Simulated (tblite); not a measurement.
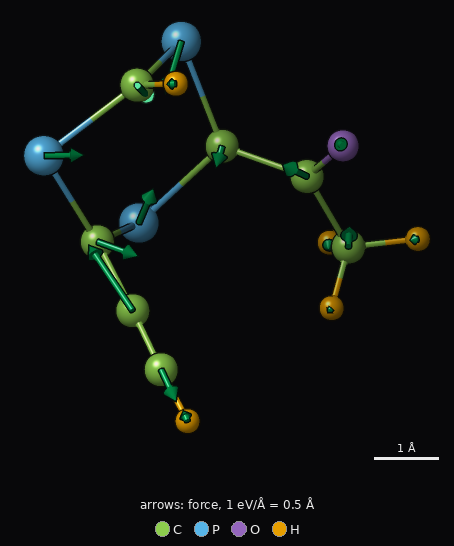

Starting geometry of C₇H₅OP₃ with the computed forces as green arrows. Style: ball-and-stick. Shown at a tilt.

These are results of tblite 0.8.0, GFN2-xTB geometry optimisation, gas phase, not measurements. 

Is this structure relaxed? If not, where do the atoms go?

It isn't relaxed: the largest force vector, on a C atom, is 2.94 eV/Å. The final displacements have little in common with the starting forces (cosine between the two patterns 0.25). The energy falls by 5.443 eV in 120 geometry steps. An H atom moves most after the best rigid fit: 2.52 Å. By element the largest moves are H 2.52 Å, C 1.71 Å, P 1.61 Å, O 1.17 Å. Near-neighbour distances that change, for instance: C–C 2.712 → 1.496 Å, P–P 3.142 → 2.195 Å, C–P 3.472 → 2.621 Å, C–P 3.480 → 2.830 Å. New bonds form: C–C (2.71 → 1.50 Å). Among the angles between lasting bonds that change: C–P–C 94.1° → 47.0°, P–C–P 115.1° → 72.4°, C–C–P 120.7° → 130.6°. Among other motions, torsion angles change about C–P by about 75°, C–P by about 55°, C–C by about 20°.

The GFN2-xTB geometry optimisation behind this (16 atoms in its input) took 1.2 s (wall time) on one thread of Arm Neoverse V2, with a peak memory of 0.18 GiB. The host was shared with other jobs.
